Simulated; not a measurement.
# Band structure of Sb

Two layers of Sb, a = 4.010 Å in the plane. The bands below were calculated with the PBEsol functional (a plane-wave cutoff of 420 eV and 6 × 6 × 1 k-points). Dots are the computed points. Zero is the top of the valence band.

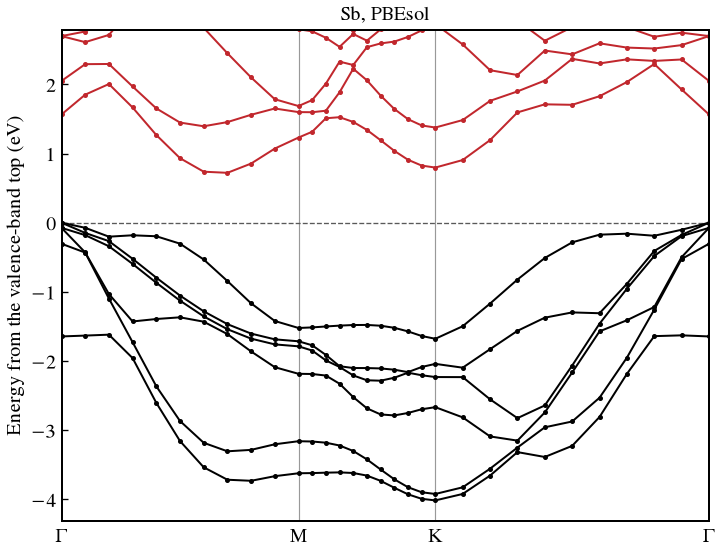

Along this path the valence-band top lies at Γ and the conduction-band bottom between M and Γ (about 30 % of the way from M). That makes an indirect gap of 0.72 eV. Vertical transitions start at 1.24 eV, between Γ and M (about 50 % of the way from Γ). The uppermost set of filled bands, six in number, spans 4.0 eV on these lines. Spin–orbit coupling is left out.

The run (SCF and bands, PBEsol, Sb, 4 atoms, k-mesh 6×6×1, cutoff 420 eV) took 7.5 s on 4 threads of Arm Neoverse V2, shared host.
